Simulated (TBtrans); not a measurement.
# What passes: Mo chain with one Co atom in line

The transmission of a Mo chain with one Co atom in line, at zero bias (LDA in SIESTA and TBtrans, DZP basis). The grey steps count the channels that the perfect lead has open at each energy, the most that could pass. The atoms stand where they were built, without relaxation.

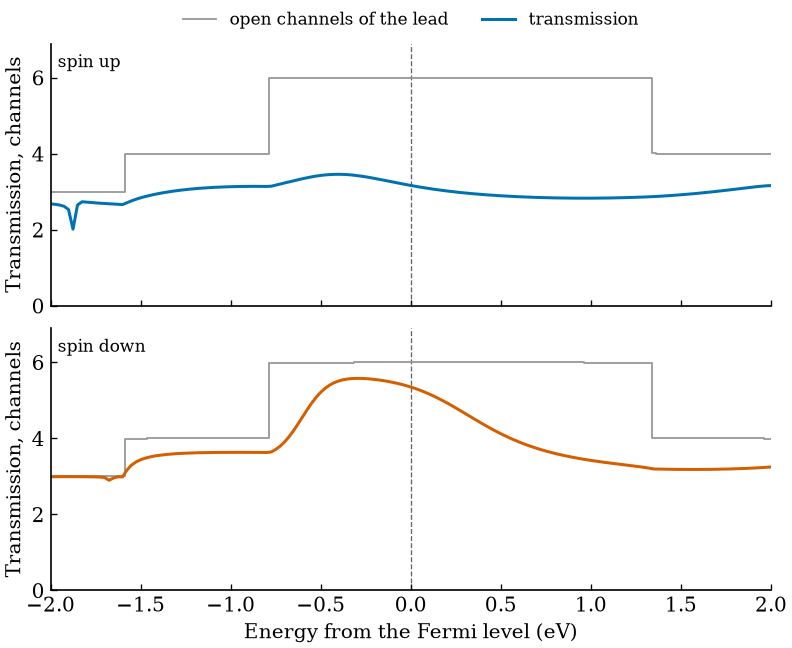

At the Fermi level 3.17 of six spin-up and 5.35 of six spin-down channels get through, together 4.26 G₀ (G₀ = 2e²/h, both spins of one channel). Within this window for spin up the smallest share passes near 1.0 eV: 2.8 of six channels. From −2.0 to −1.6 eV for spin down over 95 % of what the lead offers passes. The leads are straight, evenly spaced chains, which a free chain of such atoms needn't be.

Values given without a source come from calculations.

Run time: 4.8 s on 4 MPI ranks of Arm Neoverse V2, shared host (TBtrans, transmission, LDA, spin-polarised, CoMo12, 13 atoms, k-mesh 1×1×2, basis DZP, transverse mesh 1×1). The earlier runs whose files it reads are not counted.
